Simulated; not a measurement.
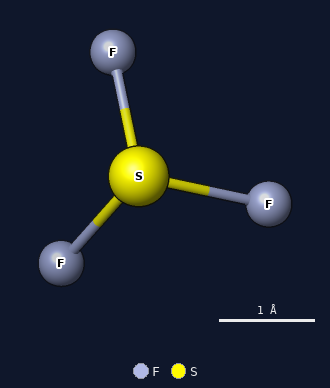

**Figure 1.** The starting structure (ball-and-stick view, seen on its broad side). Bond lengths as drawn: F–S 1.50 Å.

# Geometry relaxation of SF3 (charge +2)

System: SF3, charge +2, multiplicity 2.
Method: CCSDTQ/STO-3G, UHF.

The geometry comes from this level: PBE0-D4/def2-TZVP.

## The input
```yaml
basis:
  gaussian: {orbitals: STO-3G, fitting: {mean_field: def2-universal-jkfit}}
crystal:
  periodic: [false, false, false]
  atoms:
    - symbol: F
      position_ang: [0.623020, 0.191030, 1.167760]
    - symbol: S
      position_ang: [0.432770, -0.058560, -0.301740]
    - symbol: F
      position_ang: [-0.545420, -1.197460, -0.238600]
    - symbol: F
      position_ang: [-0.510370, 1.064990, -0.627420]
total_charge: 2
magnetization: {spin_polarized: true, initial_magnetization: 1}
correlation: {method: ccsdtq, frozen_orbitals: {F: 1, S: 5}}
accuracy: high
relax: {escape_saddle: false}
output: {orbitals: {seedname: orbitals}}
```

Machine: 1 thread of Intel Xeon (Granite Rapids), 32 GiB of memory available, shared host.

Launch command:
```bash
dft run run.yaml --threads 1 --pin off --max-ram 3480MiB --events-out events.jsonl --progress --plain --runs-dir runs
```

## Log
```
The last accepted step is kept in runs//last_step.txt (removed where the run ends without a failure and the disk answers)
Functional definition: HF
  name "HF"
  exchange = exact_x
  correlation = 0
359 factors; integrals over basis functions are off by at most 8.7e-3 eV
mean field evaluation 1: about -18660.3674 eV, gradient 3.5e1 eV
mean field evaluation 2: about -18669.5321 eV, gradient 1.4e1 eV
mean field evaluation 4: about -18671.0343 eV, gradient 9.3e-1 eV
mean field evaluation 8: about -18671.0659 eV, gradient 8.2e-7 eV
mean field evaluation 16: about -18669.7106 eV, gradient 8.0e0 eV
mean field evaluation 32: about -18669.0812 eV, gradient 3.6e0 eV
mean field evaluation 64: about -18668.9614 eV, gradient 6.4e-1 eV
mean field evaluation 96: about -18667.7894 eV, gradient 3.7e-1 eV
mean field evaluation 128: about -18669.6378 eV, gradient 5.0e-1 eV
mean field evaluation 160: about -18671.0355 eV, gradient 2.6e-1 eV
mean field evaluation 192: about -18663.6358 eV, gradient 6.0e0 eV
mean field -18671.06592433 eV, -686.1490170161 hartree, gradient 3.0e-8 eV, S^2 0.842900; 8 other end points of the search recorded, 0 dependent functions left out
determinant -18671.06592433 eV, -686.1490170161 hartree, with singles and doubles -18675.53470099 eV, -686.3132415292 hartree
determinant -18669.67638529 eV, -686.0979523982 hartree, with singles and doubles -18673.90870835 eV, -686.2534874020 hartree
determinant -18668.92506576 eV, -686.0703419149 hartree, with singles and doubles -18673.73663487 eV, -686.2471638182 hartree
determinant -18668.92504030 eV, -686.0703409790 hartree, with singles and doubles -18673.73663517 eV, -686.2471638291 hartree
determinant -18667.79390290 eV, -686.0287724464 hartree, with singles and doubles -18673.60152496 eV, -686.2421986207 hartree
8 core orbitals not correlated: weight in the atoms' cores, before any rotation towards them, 1.000 or more for the frozen orbitals, at most 0.000 for the correlated occupied ones
reference -18671.06592433 eV, -686.1490170161 hartree; 13, 12 occupied and 3, 4 virtual orbitals, 359 factors
Error: the run needs more than the 3.39 GiB of memory given, because the steps of its equations don't fit beside its arrays
```

## Outcome

```tsv
quantity	value
outcome	refused by the program
```

## Diagnosis

The program refused the input: “the run needs more than the 3.39 GiB of memory given, because the steps of its equations don't fit beside its arrays”

The run behind this (4 atoms in its input) lasted 1.9 min of wall time on one thread of Intel Xeon 6975P-C (Granite Rapids). The machine was shared, so the time is rough. The program was a development build.
